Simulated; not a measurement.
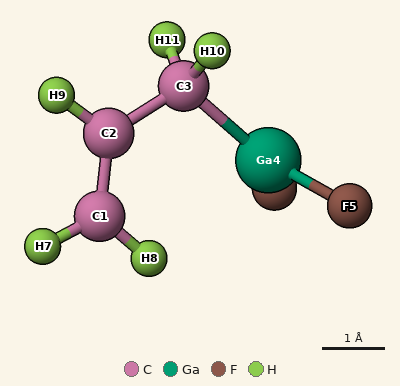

This is the input geometry for a relaxation of C3H5F2Ga. A ball-and-stick model, seen at a tilt.

The start comes from PBE-D4/def2-SVP.

All numbers below come from RKS PBE0-D4/def2-TZVP.

Input file:
```yaml
crystal:
  periodic: [false, false, false]
  atoms:
    - {symbol: C, position_ang: [-0.677205, -0.368157, -1.453994]}
    - {symbol: C, position_ang: [-0.308687, -1.095636, -0.386004]}
    - {symbol: C, position_ang: [0.351384, -0.578581, 0.860822]}
    - {symbol: Ga, position_ang: [0.516735, 1.380974, 0.828873]}
    - {symbol: F, position_ang: [1.914930, 2.261505, 0.202999]}
    - {symbol: F, position_ang: [-0.702522, 2.492360, 1.462894]}
    - {symbol: H, position_ang: [-1.152411, -0.823611, -2.336282]}
    - {symbol: H, position_ang: [-0.519554, 0.727231, -1.505604]}
    - {symbol: H, position_ang: [-0.498300, -2.186135, -0.408947]}
    - {symbol: H, position_ang: [1.368408, -1.009646, 0.988226]}
    - {symbol: H, position_ang: [-0.227279, -0.857302, 1.767616]}
basis:
  gaussian: {orbitals: def2-TZVP}
hamiltonian: {xc: pbe0, dispersion: d4}
relax: {f_tol: 0.005, max_steps: 150}
```

Command:
```bash
dft run in.yaml --threads 4 --pin off --events-out ev --progress --plain --max-ram 11315MiB
```

### Predict the outcome.

Over 42 accepted moves (46 points after the start) the energy falls by 7.75 kJ/mol. The largest force component goes from 0.63 to 0.0041 eV/Å. The line search rejected the trial steps at points 8, 11, 14, 36 of the run, counted from 0. F6 moves most after the best rigid fit: 1.89 Å. Largest moves by element: F 1.89 Å, H 0.48 Å, C 0.30 Å, Ga 0.10 Å. Among the contacts that change: C1–H8 1.108 → 1.087 Å, C1–C2 1.344 → 1.325 Å, Ga4–F5 1.767 → 1.749 Å, C3–Ga4 1.967 → 1.949 Å. Bond angles that change, for instance: C2–C3–Ga4 111.5° → 117.0°, C3–Ga4–F5 124.7° → 128.2°, C3–Ga4–F6 124.2° → 121.7°. Among other motions, groups turn about C3–Ga4 by about 90°.

Final geometry:

```xyz
11

C    -0.4315   -0.4604   -1.5896
C    -0.2900   -1.0952   -0.4348
C     0.1118   -0.4982    0.8744
Ga    0.4656    1.4178    0.9023
F     0.3771    2.5536   -0.4242
F     0.9387    2.2433    2.3691
H    -0.7291   -0.9961   -2.4833
H    -0.2588    0.6074   -1.6922
H    -0.4802   -2.1676   -0.4058
H     1.0147   -0.9821    1.2654
H    -0.6527   -0.6796    1.6393
```

After the run, drawn alike:

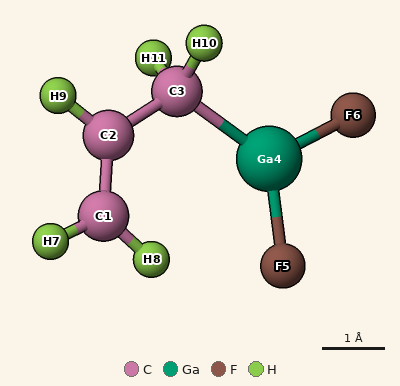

Time and hardware: the PBE0-D4/def2-TZVP relaxation behind this (11 atoms in its input) took 3.1 min on 4 threads of Arm Neoverse V2. The host was shared, so the time is rough. The program was a development build.
